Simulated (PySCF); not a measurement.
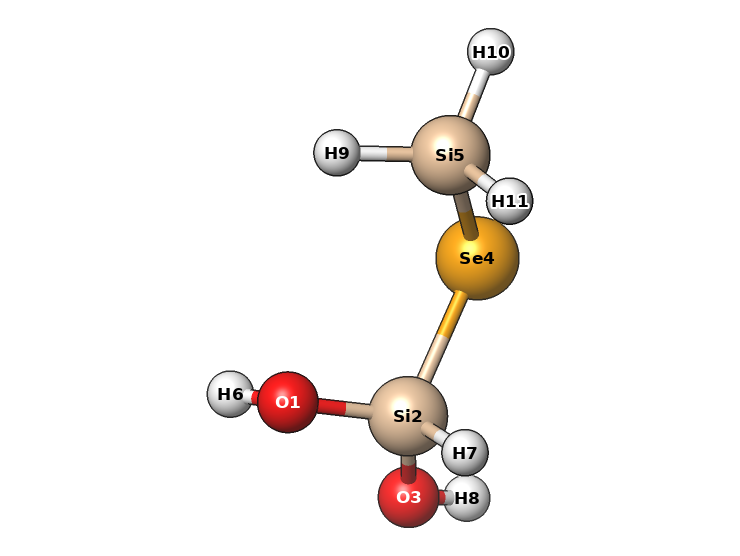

The geometry was computed by an optimisation with GFN2-xTB. No frequency run is at hand to confirm it as a minimum. Properties computed with B3LYP/pcJ-1 (pcSseg-1 on Se) indirect spin-spin coupling, non-relativistic, gas phase (PySCF 2.14.0). Isotopes: 1H, 17O, 29Si.

Give the spin–spin coupling constants of these pairs, with the number of bonds between them: Si5/H9, Si2/H8, Si2/H10, Si5/H7.

```csv
pair,bonds apart,J (Hz)
"Si5, H9",1,−239.6
"Si2, H8",2,−4.9
"Si2, H10",3,−10.5
"Si5, H7",3,−0.8
```

The geometry is semi-empirical. Around Se, Si such bond lengths and angles can be off by a tenth of an ångström or more and by several degrees, and values that hang on the shape move with them.

Run time: the PySCF run behind this (11 atoms in its input) took 79 s of wall time on one thread of Arm Neoverse N1, with a peak memory of 0.93 GiB. The host was shared with other jobs, which can slow a run.
